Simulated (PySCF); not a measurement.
C$_{3}$H$_{12}$As$_{3}$Ga$_{3}$: excited-state calculation

System: C$_{3}$H$_{12}$As$_{3}$Ga$_{3}$ ((MeGaAsH)3 ring).
Method: TDDFT CAM-B3LYP/def2-SVPD, vertical, gas phase, core orbitals frozen in the response (PySCF 2.14.0).

The geometry comes from this level: PBE0-D3(BJ)/def2-SVP. It belongs to a series of runs on one base structure; here: Me, AsH.

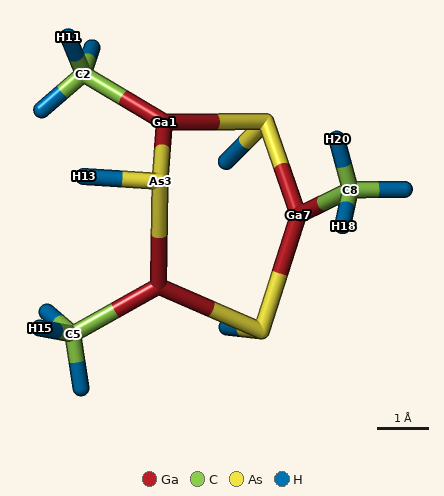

The structure as given in the input (stick view, seen at a tilt; atoms are numbered from 1 in the order of the input). Sticks mark near contacts.

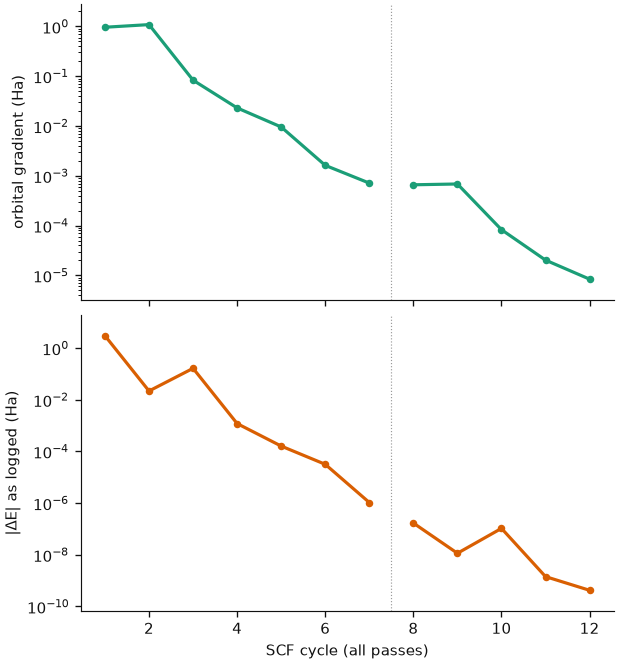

Convergence of the self-consistent field: orbital gradient and size of the energy change against the SCF cycle. The dotted line marks the change from a coarse to the final integration grid. The first 7 cycles use a coarse grid, the final grid takes over at cycle 8, and the field converges after 12 cycles in all.

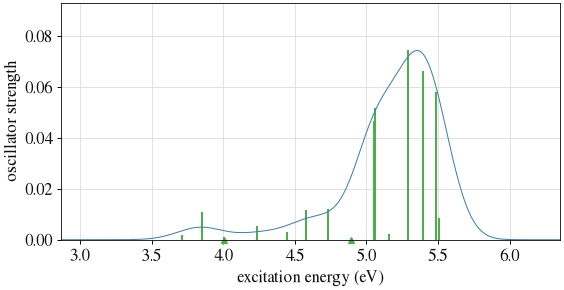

Computed excitations as sticks (degenerate states added up, dark ones marked on the axis), with a Gaussian envelope of 0.35 eV full width at half maximum, scaled to the tallest. Of the 15 states the lowest lies at 3.71 eV (f = 0.002); the strongest line is at 5.29 eV, or 234 nm (f = 0.074).

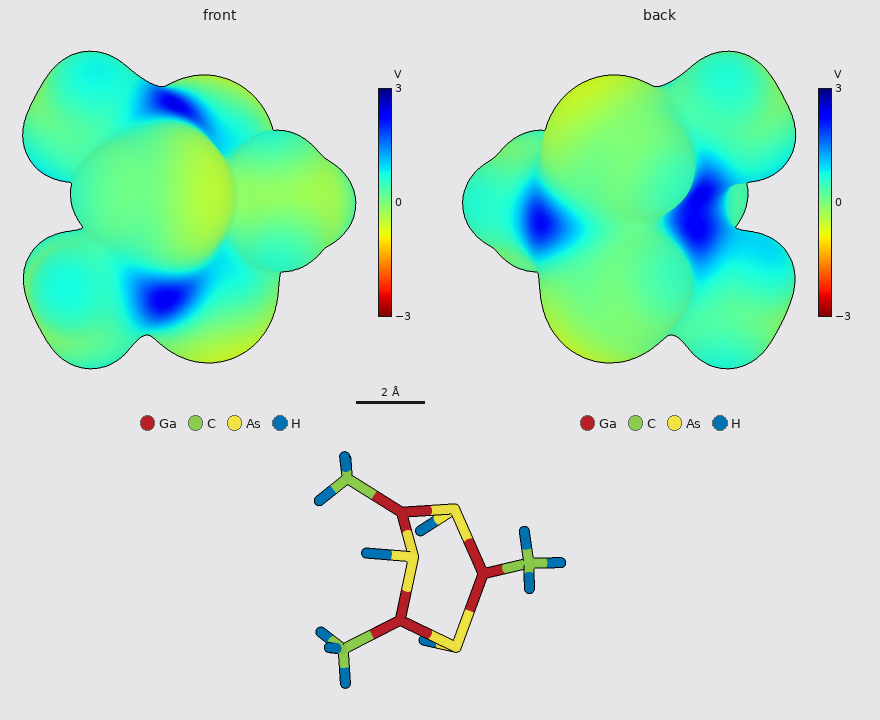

The electrostatic potential painted on the density surface at 0.002 e/bohr³, seen at a tilt and from behind; red is negative and blue positive. The bare structure is drawn below in the same view. Its dipole moment is 1.33 D.

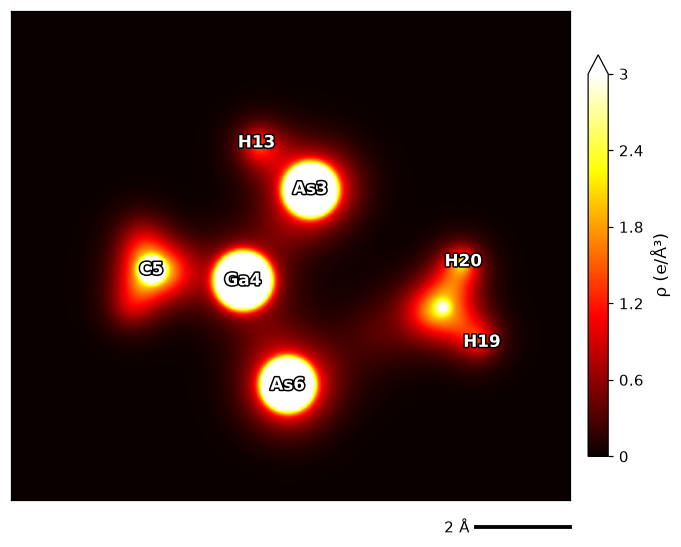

Total electron density on the plane of atoms As3, Ga4 and C5. Atoms in the plane: As, Ga, C and H. C–Ga (1.97 Å): ρ at the midpoint is about 0.79 e/Å³. Ga–As (2.42 Å): ρ is about 0.53 e/Å³ halfway. As–H (1.53 Å): ρ at the midpoint is about 1.1 e/Å³, with its minimum of 0.97 e/Å³ about 0.9 Å from As.

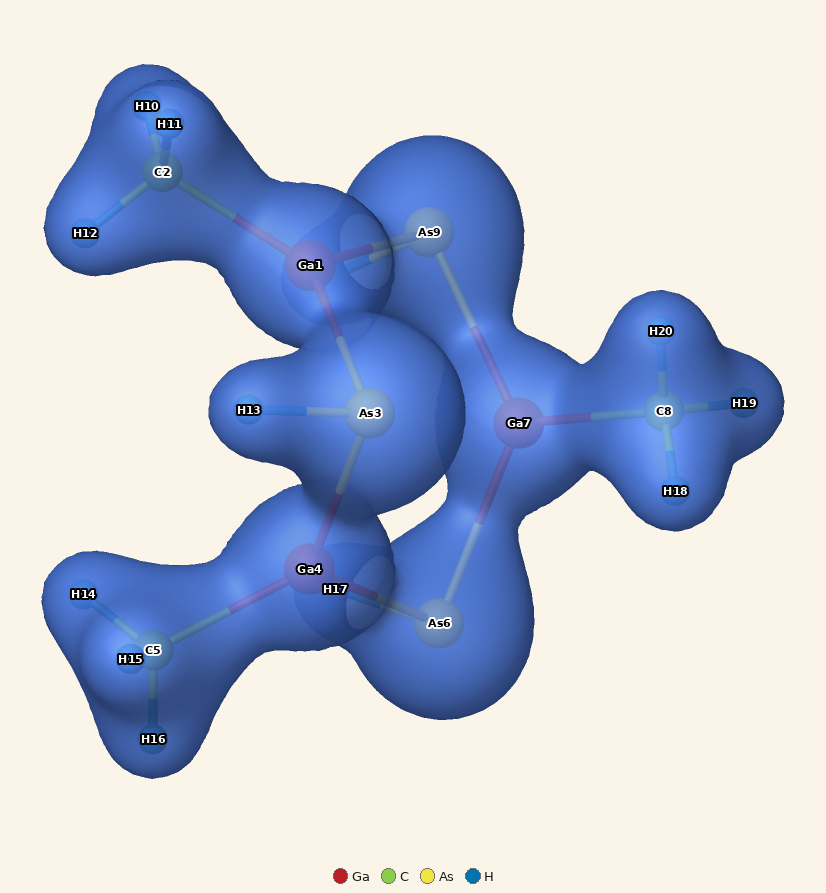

Isosurface of the electron density at 0.4 e/Å³ (blue), seen at a tilt. At this value the surface is in one piece. On the grid the lowest density along these lines, outside the cores, is 0.78 e/Å³ (C–Ga, 1.97 Å), 0.52 e/Å³ (Ga–As, 2.42 Å), 1.8 e/Å³ (C–H, 1.10 Å) and 0.97 e/Å³ (As–H, 1.53 Å).

The input and output of the run follow.

**Input file**
```
{"job": {"kind": "uv", "xc": "CAM-B3LYP", "basis": "def2-SVPD", "ip": false, "nstates": 15}, "charge": 0, "multiplicity": 1}
Ga    -1.460592    -0.622188     0.649441
C     -3.316727    -0.698951    -0.010284
As     0.269804    -1.771802    -0.613948
Ga     1.075641     0.397592    -1.337330
C      0.616275     1.061284    -3.134965
As     2.412985     1.770295     0.156254
Ga     1.335783     0.466671     1.883585
C      2.336013    -1.109933     2.529421
As    -0.937582     0.601248     2.687889
H     -4.009825    -0.171021     0.659502
H     -3.633767    -1.749856    -0.099436
H     -3.366585    -0.247937    -1.013823
H     -0.625289    -1.975047    -1.834593
H     -0.377756     1.535866    -3.084769
H      0.560025     0.233894    -3.857453
H      1.339848     1.811377    -3.484160
H      1.334029     2.846123     0.022554
H      3.109394    -1.421496     1.812412
H      2.831296    -0.856011     3.481541
H      1.660930    -1.958008     2.718352
H     -1.340658     1.873869     1.940229
```

The first line tells a small driver script what to run in PySCF; the rest is the geometry in Å.

Command:
```bash
OMP_NUM_THREADS=2 python <driver script> task.json out
```

**The program's output**
```
coarse grid: 89448 points
cycle   1  E = -12602.7154942428  dE = -3.012e+00  |g| = 9.642e-01  |ddm| = 6.114e+00
cycle   2  E = -12602.6936464294  dE =  2.185e-02  |g| = 1.089e+00  |ddm| = 2.690e+00
cycle   3  E = -12602.8585151602  dE = -1.649e-01  |g| = 8.333e-02  |ddm| = 1.584e+00
cycle   4  E = -12602.8597118549  dE = -1.197e-03  |g| = 2.311e-02  |ddm| = 1.398e-01
cycle   5  E = -12602.8598728516  dE = -1.610e-04  |g| = 9.575e-03  |ddm| = 7.745e-02
cycle   6  E = -12602.8599045352  dE = -3.168e-05  |g| = 1.623e-03  |ddm| = 2.011e-02
cycle   7  E = -12602.8599055885  dE = -1.053e-06  |g| = 7.148e-04  |ddm| = 4.504e-03
final grid: 177184 points
cycle   8  E = -12602.8597672788  dE = -1.688e-07  |g| = 6.612e-04  |ddm| = 5.865e-03
cycle   9  E = -12602.8597672902  dE = -1.141e-08  |g| = 6.862e-04  |ddm| = 2.228e-03
cycle  10  E = -12602.8597673951  dE = -1.049e-07  |g| = 8.288e-05  |ddm| = 1.115e-03
cycle  11  E = -12602.8597673965  dE = -1.422e-09  |g| = 2.029e-05  |ddm| = 1.250e-04
cycle  12  E = -12602.8597673969  dE = -4.202e-10  |g| = 8.411e-06  |ddm| = 9.964e-05
converged SCF energy = -12602.8597673969

Static polarisability (au): isotropic 231.325, principal 197.553 243.117 253.305

Singlet excitations
state   eV       nm        f      main configurations
  1   3.7099    334.2   0.00182   H->L 0.91
  2   3.8504    322.0   0.01086   H-1->L 0.94
  3   4.0084    309.3   0.00088   H-2->L 0.82
  4   4.2379    292.6   0.00554   H->L+1 0.73, H->L+2 0.10, H-2->L 0.09
  5   4.4454    278.9   0.00287   H-3->L 0.82
  6   4.5800    270.7   0.01152   H-4->L 0.81
  7   4.7319    262.0   0.01213   H-1->L+1 0.75, H-1->L+2 0.09
  8   4.8896    253.6   0.00002   H-2->L+1 0.86
  9   5.0529    245.4   0.04648   H-3->L+1 0.45, H-5->L 0.18, H-5->L+1 0.09
 10   5.0637    244.8   0.05195   H->L+2 0.65, H->L+4 0.11, H->L+1 0.09
 11   5.1555    240.5   0.00211   H->L+3 0.42, H-5->L 0.39, H-3->L+1 0.08
 12   5.2915    234.3   0.07435   H->L+4 0.51, H-2->L+2 0.18, H->L+2 0.08
 13   5.3938    229.9   0.06628   H-1->L+2 0.69
 14   5.4849    226.0   0.05819   H->L+3 0.29, H-5->L 0.19
 15   5.5106    225.0   0.00843   H-1->L+3 0.41, H-4->L+1 0.20, H-2->L+4 0.12

Triplet excitations (Tamm-Dancoff, eV): 3.3983 3.4259 3.7608 4.0448
```

**Summary**

- outcome: converged
- total energy: −12602.859767 hartree
- HOMO: −7.55 eV
- LUMO: −1.15 eV
- dipole moment: 1.33 D
- mean polarisability: 231.33 a.u.
- lowest singlet excitation: 3.71 eV
- hardware: 2 CPU threads, shared host
- wall time: 2.5 min (CPU time 5.4 min)
- peak memory: 4 GiB

**Remarks**

Spin–orbit coupling is left out, which matters for the heavy atoms.

Hardware used: 2 threads of AMD EPYC 9R45. The machine was shared with other jobs.
